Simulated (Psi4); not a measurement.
# Run report: C2H5Al, property calculation

System: C2H5Al, SMILES C=[CH][AlH2].
Method: PBE/def2-TZVP, RKS (Psi4 1.11).

The geometry comes from this level: PBE0-D4/def2-TZVP.

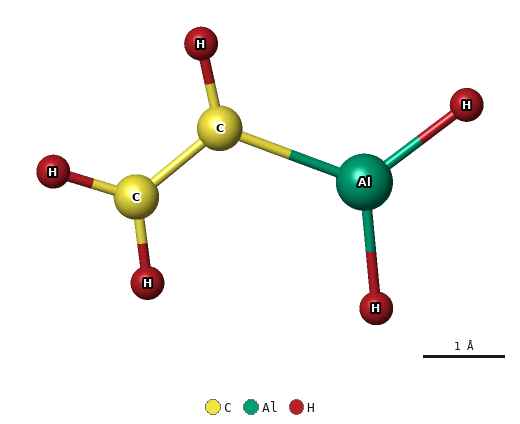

The structure (ball-and-stick view, seen at a tilt). Sticks mark near contacts. Bond lengths as drawn: Al–C 1.94 Å, Al–H 1.59 Å, C–C 1.34 Å and C–H 1.09 Å.

### Input file (c2h5al.in)
```
memory 1600 mb

molecule {
  0 1
  C     -1.029900     0.829200    -0.357000
  C      0.199000     0.651000     0.138100
  Al     0.930800    -1.139300     0.262000
  H     -1.636900    -0.008600    -0.695500
  H     -1.495000     1.809300    -0.451900
  H      0.735600     1.546100     0.452700
  H      2.384000    -1.417900     0.837700
  H      0.004400    -2.327000    -0.241900
  symmetry c1
}

set {
  reference rks
  puream true
  scf_type pk
  dft_radial_points 15
  dft_spherical_points 26
}

E, wfn = energy("pbe/def2-TZVP", return_wfn=True)
oeprop(wfn, "DIPOLE", "QUADRUPOLE", "MULLIKEN_CHARGES", "LOWDIN_CHARGES", title="PBE")
print_variables()
```

Machine: 1 thread of Intel Xeon @ 2.60GHz (Ice Lake), 24 GiB of memory available, shared host.

Launched with:
```bash
psi4 -n 1 c2h5al.in c2h5al.out
```

### What the program printed
```
Psi4 1.11 release

   => Loading Basis Set <=

    Name: DEF2-TZVP
    Role: ORBITAL
    Keyword: BASIS

         ---------------------------------------------------------
                                   SCF
                              RKS Reference
                        1 Threads,   1525 MiB Core
         ---------------------------------------------------------

  ==> Geometry <==

    Molecular point group: c1
    Full point group: C1

    Geometry (in Angstrom), charge = 0, multiplicity = 1:

       Center              X                  Y                   Z               Mass
    ------------   -----------------  -----------------  -----------------  -----------------
         C           -1.300079845234     1.068020483569    -0.434519417176    12.000000000000
         C           -0.071179845234     0.889820483569     0.060580582824    12.000000000000
         AL           0.660620154766    -0.900479516431     0.184480582824    26.981538530000
         H           -1.907079845234     0.230220483569    -0.773019417176     1.007825032230
         H           -1.765179845234     2.048120483569    -0.529419417176     1.007825032230
         H            0.465420154766     1.784920483569     0.375180582824     1.007825032230
         H            2.113820154766    -1.179079516431     0.760180582824     1.007825032230
         H           -0.265779845234    -2.088179516431    -0.319419417176     1.007825032230

  Running in c1 symmetry.

  Rotational constants: A =      1.26349  B =      0.17997  C =      0.15753 [cm^-1]
  Rotational constants: A =  37878.53679  B =   5395.31568  C =   4722.63732 [MHz]
  Nuclear repulsion =   84.079719549850168

  Charge       = 0
  Multiplicity = 1
  Electrons    = 30
  Nalpha       = 15
  Nbeta        = 15

  ==> Algorithm <==

  SCF Algorithm Type is PK.
  DIIS enabled.
  MOM disabled.
  Fractional occupation disabled.
  Guess Type is SAD.
  Energy threshold   = 1.00e-06
  Density threshold  = 1.00e-06
  Integral threshold = 1.00e-12

  ==> Primary Basis <==

  Basis Set: DEF2-TZVP
    Blend: DEF2-TZVP
    Number of shells: 55
    Number of basis functions: 129
    Number of Cartesian functions: 144
    Spherical Harmonics?: true
    Max angular momentum: 3

  ==> DFT Potential <==

   => LibXC <=

    Version 7.1.2

   => Composite Functional: PBE <=

    PBE GGA Exchange-Correlation Functional

    Deriv               =              1
    GGA                 =           TRUE
    Meta                =          FALSE

    Exchange Hybrid     =          FALSE
    MP2 Hybrid          =          FALSE

   => Exchange Functionals <=

    1.0000     XC_GGA_X_PBE

   => Correlation Functionals <=

    1.0000     XC_GGA_C_PBE

   => LibXC Density Thresholds  <==

    XC_GGA_C_PBE:  1.00E-12
    XC_GGA_X_PBE:  1.00E-15

   => Molecular Quadrature <=

    Radial Scheme          =       TREUTLER
    Pruning Scheme         =           NONE
    Nuclear Scheme         =       TREUTLER

    Blocking Scheme        =         OCTREE
    BS radius alpha        =              1
    Pruning alpha          =              1
    Radial Points          =             15
    Spherical Points       =             26
    Total Points           =           3057
    Total Blocks           =             45
    Max Points             =            152
    Max Functions          =            128
    Weights Tolerance      =       1.00E-15

  ==> Integral Setup <==

  Using in-core PK algorithm.
   Calculation information:
      Number of atoms:                   8
      Number of AO shells:              55
      Number of primitives:             97
      Number of atomic orbitals:       144
      Number of basis functions:       129

      Integral cutoff                 1.00e-12
      Number of threads:                 1

  Performing in-core PK
  Using 70316610 doubles for integral storage.
  We computed 1079993 shell quartets total.
  Whereas there are 1186570 unique shell quartets.

  ==> DiskJK: Disk-Based J/K Matrices <==

    J tasked:                  Yes
    K tasked:                   No
    wK tasked:                  No
    Memory [MiB]:             1133
    Schwarz Cutoff:          1E-12

  Cached 100.0% of DFT collocation blocks in 0.010 [GiB].

  Minimum eigenvalue in the overlap matrix is 2.0098765540E-04.
  Reciprocal condition number of the overlap matrix is 2.7440809262E-05.
    Using symmetric orthogonalization.

  ==> Pre-Iterations <==

  SCF Guess: Superposition of Atomic Densities via on-the-fly atomic UHF (no occupation information).

   -------------------------
    Irrep   Nso     Nmo
   -------------------------
     A        129     129
   -------------------------
    Total     129     129
   -------------------------

  ==> Iterations <==

                        Total Energy        Delta E     RMS |[F,P]|

   @RKS iter SAD:  -320.67577477949368   -3.20676e+02   0.00000e+00
   @RKS iter   1:  -320.89133038321665   -2.15556e-01   7.15587e-03 ADIIS/DIIS
   @RKS iter   2:  -319.22821194951467    1.66312e+00   1.26858e-02 ADIIS/DIIS
   @RKS iter   3:  -321.29712701900166   -2.06892e+00   1.96868e-03 ADIIS/DIIS
   @RKS iter   4:  -321.30626153022337   -9.13451e-03   2.12333e-03 ADIIS/DIIS
   @RKS iter   5:  -321.34481971953687   -3.85582e-02   7.39749e-04 ADIIS/DIIS
   @RKS iter   6:  -321.34970810036214   -4.88838e-03   5.75897e-05 DIIS
   @RKS iter   7:  -321.34973099571334   -2.28954e-05   1.90966e-05 DIIS
   @RKS iter   8:  -321.34973497016051   -3.97445e-06   3.05755e-06 DIIS
   @RKS iter   9:  -321.34973507194661   -1.01786e-07   6.57040e-07 DIIS
  Energy and wave function converged.

  ==> Post-Iterations <==

   Electrons on quadrature grid:
      Ntotal   =   30.0308012998 ; deviation = 3.080e-02

    Orbital Energies [Eh]
    ---------------------

    Doubly Occupied:

       1A    -55.344057     2A     -9.902962     3A     -9.882867
       4A     -3.917314     5A     -2.529327     6A     -2.519897
       7A     -2.518108     8A     -0.691455     9A     -0.514748
      10A     -0.419185    11A     -0.374675    12A     -0.338409
      13A     -0.261977    14A     -0.260300    15A     -0.252997

    Virtual:

      16A     -0.091940    17A     -0.025039    18A      0.006545
      19A      0.025932    20A      0.035570    21A      0.053549
      22A      0.091183    23A      0.109982    24A      0.115583
      25A      0.131760    26A      0.148070    27A      0.150361
      28A      0.173958    29A      0.191012    30A      0.198756
      31A      0.229339    32A      0.237375    33A      0.247903
      34A      0.285465    35A      0.294114    36A      0.310943
      37A      0.344821    38A      0.364869    39A      0.380081
      40A      0.405107    41A      0.439543    42A      0.446134
      43A      0.465380    44A      0.490525    45A      0.520297
      46A      0.541389    47A      0.616986    48A      0.635675
      49A      0.638529    50A      0.675947    51A      0.690489
      52A      0.751962    53A      0.758463    54A      0.778832
      55A      0.796081    56A      0.810814    57A      0.838872
      58A      0.867126    59A      0.872999    60A      0.954366
      61A      0.964930    62A      0.988521    63A      1.017310
      64A      1.067932    65A      1.118333    66A      1.173865
      67A      1.186748    68A      1.253063    69A      1.385431
      70A      1.403801    71A      1.506174    72A      1.530442
      73A      1.569895    74A      1.660679    75A      1.684111
      76A      1.689165    77A      1.740052    78A      1.741196
      79A      1.780278    80A      1.817301    81A      1.831934
      82A      1.873845    83A      1.930310    84A      1.982275
      85A      2.028973    86A      2.091264    87A      2.102952
      88A      2.196450    89A      2.213289    90A      2.229934
      91A      2.309915    92A      2.349209    93A      2.465126
      94A      2.487761    95A      2.509497    96A      2.595123
      97A      2.634440    98A      2.657502    99A      2.719480
     100A      2.776397   101A      2.814769   102A      2.817491
     103A      2.822550   104A      2.959451   105A      3.011075
     106A      3.021792   107A      3.079423   108A      3.079656
     109A      3.193442   110A      3.227172   111A      3.284651
     112A      3.334141   113A      3.349684   114A      3.527044
     115A      3.532069   116A      3.636255   117A      3.942735
     118A      4.132574   119A      4.232775   120A      4.239699
     121A      4.447027   122A      4.543891   123A      4.691320
     124A      7.609069   125A      9.011113   126A      9.130504
     127A      9.347519   128A     21.711031   129A     22.251785

    Final Occupation by Irrep:
              A
    DOCC [    15 ]
    NA   [    15 ]
    NB   [    15 ]

  @RKS Final Energy:  -321.34973507194661

   => Energetics <=

    Nuclear Repulsion Energy =             84.0797195498501679
    One-Electron Energy =                -609.3121736556314545
    Two-Electron Energy =                 234.9116582697277238
    DFT Exchange-Correlation Energy =     -31.0289392358930414
    Empirical Dispersion Energy =           0.0000000000000000
    VV10 Nonlocal Energy =                  0.0000000000000000
    Total Energy =                       -321.3497350719466112

Computation Completed

Properties will be evaluated at   0.000000,   0.000000,   0.000000 [a0]

Properties computed using the SCF density matrix

 Multipole Moments:

 ------------------------------------------------------------------------------------
     Multipole            Electronic (a.u.)      Nuclear  (a.u.)        Total (a.u.)
 ------------------------------------------------------------------------------------

 L = 1.  Multiply by 2.5417464519 to convert [e a0] to [Debye]
 Dipole X            :          1.7076803           -1.8865048           -0.1788245
 Dipole Y            :         -1.1988939            1.5813502            0.3824564
 Dipole Z            :          0.5908278           -0.6271671           -0.0363393
 Magnitude           :                                                    0.4237589

 ------------------------------------------------------------------------------------

	total time  =          5 seconds =       0.08 minutes

Properties will be evaluated at   0.000000,   0.000000,   0.000000 [a0]

Properties computed using the PBE density matrix

 Multipole Moments:

 ------------------------------------------------------------------------------------
     Multipole            Electronic (a.u.)      Nuclear  (a.u.)        Total (a.u.)
 ------------------------------------------------------------------------------------

 L = 1.  Multiply by 2.5417464519 to convert [e a0] to [Debye]
 Dipole X            :          1.7076803           -1.8865048           -0.1788245
 Dipole Y            :         -1.1988939            1.5813502            0.3824564
 Dipole Z            :          0.5908278           -0.6271671           -0.0363393
 Magnitude           :                                                    0.4237589

 L = 2.  Multiply by 1.3450342976 to convert [e a0^2] to [Debye ang]
 Quadrupole XX       :       -119.0157427           97.6807498          -21.3349929
 Quadrupole XY       :         77.1994522          -77.1544517            0.0450004
 Quadrupole XZ       :        -33.8200622           32.9360906           -0.8839716
 Quadrupole YY       :       -147.4932662          126.1313506          -21.3619156
 Quadrupole YZ       :         19.2381575          -19.4355632           -0.1974057
 Quadrupole ZZ       :        -31.3398172           11.7695176          -19.5702997
 Traceless XX        :        -19.7328006           19.1535438           -0.5792568
 Traceless YY        :        -48.2103242           47.6041446           -0.6061796
 Traceless ZZ        :         67.9431248          -66.7576884            1.1854364

 ------------------------------------------------------------------------------------
  Mulliken Charges: (a.u.)
   Center  Symbol    Alpha    Beta     Spin     Total
       1     C     3.09922  3.09922  0.00000 -0.19843
       2     C     3.18141  3.18141  0.00000 -0.36283
       3    AL     6.33859  6.33859  0.00000  0.32283
       4     H     0.42116  0.42116  0.00000  0.15769
       5     H     0.45122  0.45122  0.00000  0.09757
       6     H     0.43365  0.43365  0.00000  0.13270
       7     H     0.54007  0.54007  0.00000 -0.08015
       8     H     0.53469  0.53469  0.00000 -0.06937

   Total alpha = 15.00000, Total beta = 15.00000, Total charge =  0.00000

  Lowdin Charges: (a.u.)
   Center  Symbol    Alpha    Beta     Spin     Total
       1     C     3.09322  3.09322  0.00000 -0.18644
       2     C     3.16807  3.16807  0.00000 -0.33614
       3    AL     6.32766  6.32766  0.00000  0.34468
       4     H     0.43598  0.43598  0.00000  0.12804
       5     H     0.44269  0.44269  0.00000  0.11462
       6     H     0.42854  0.42854  0.00000  0.14291
       7     H     0.55450  0.55450  0.00000 -0.10900
       8     H     0.54933  0.54933  0.00000 -0.09867

  Total alpha = 15.00000, Total beta = 15.00000, Total charge =  0.00000

  Variable Map:
  ----------------------------------------------------------------------------
  "CURRENT ENERGY"              =>    -321.349735071947
  "CURRENT REFERENCE ENERGY"    =>    -321.349735071947
  "DD SOLVATION ENERGY"         =>       0.000000000000
  "DFT FUNCTIONAL TOTAL ENERGY" =>    -321.349735071947
  "DFT TOTAL ENERGY"            =>    -321.349735071947
  "DFT VV10 ENERGY"             =>       0.000000000000
  "DFT XC ENERGY"               =>     -31.028939235893
  "GRID ELECTRONS ALPHA"        =>      15.015400649885
  "GRID ELECTRONS BETA"         =>      15.015400649885
  "GRID ELECTRONS TOTAL"        =>      30.030801299770
  "NUCLEAR REPULSION ENERGY"    =>      84.079719549850
  "ONE-ELECTRON ENERGY"         =>    -609.312173655631
  "PCM POLARIZATION ENERGY"     =>       0.000000000000
  "PE ENERGY"                   =>       0.000000000000
  "SCF ITERATION ENERGY"        =>    -321.349735071947
  "SCF ITERATIONS"              =>       9.000000000000
  "SCF TOTAL ENERGY"            =>    -321.349735071947
  "TWO-ELECTRON ENERGY"         =>     234.911658269728
  "XC GRID RADIAL POINTS"       =>      15.000000000000
  "XC GRID SPHERICAL POINTS"    =>      26.000000000000
  "XC GRID TOTAL POINTS"        =>    3057.000000000000

  Array Variable Map:
  ----------------------------------------------------------------------------
  "CURRENT DIPOLE"              =>      -0.178824521705 ... -0.036339264319 1 by 3
  "PBE DIPOLE"                  =>      -0.178824521705 ... -0.036339264319 1 by 3
  "PBE QUADRUPOLE"              =>     -21.334992921647 ... -19.570299675406 1 by 6
  "SCF DIPOLE"                  =>      -0.178824521705 ... -0.036339264319 1 by 3
  "SCF TOTAL ENERGIES"          =>    -320.675774779494 ... -321.349735071947 1 by 10

    Psi4 run time: 0:00:04.62
```

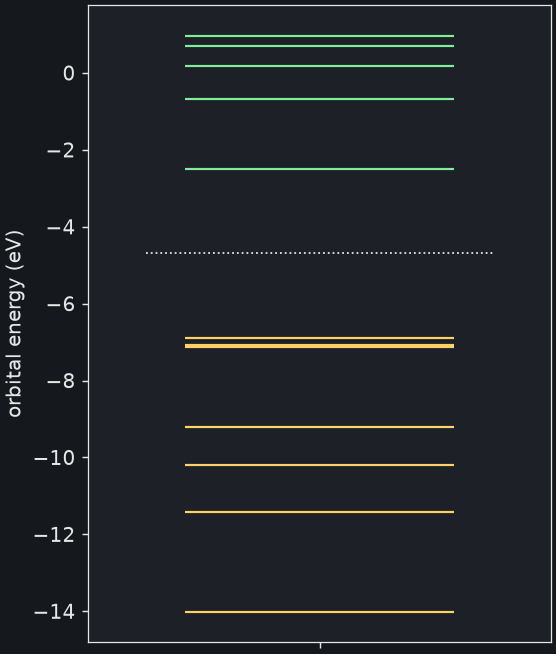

Orbital energies near the frontier; the dotted line parts filled from empty levels, and levels within 0.02 eV of each other stand side by side. Highest filled −6.88 eV, lowest empty −2.50 eV, 4.38 eV apart.

### Results in brief

```json
{"quantity": "outcome", "value": "converged"}
{"quantity": "total energy", "value": "−321.349735 hartree"}
{"quantity": "basis functions", "value": "129"}
{"quantity": "HOMO", "value": "−6.88 eV"}
{"quantity": "LUMO", "value": "−2.50 eV"}
{"quantity": "dipole moment", "value": "1.08 D"}
{"quantity": "wall time", "value": "5.7 s"}
{"quantity": "peak memory", "value": "0.74 GiB"}
```

### Notes

These settings are looser than, or depart from, a standard set-up, so the numbers are not reference values for this system.
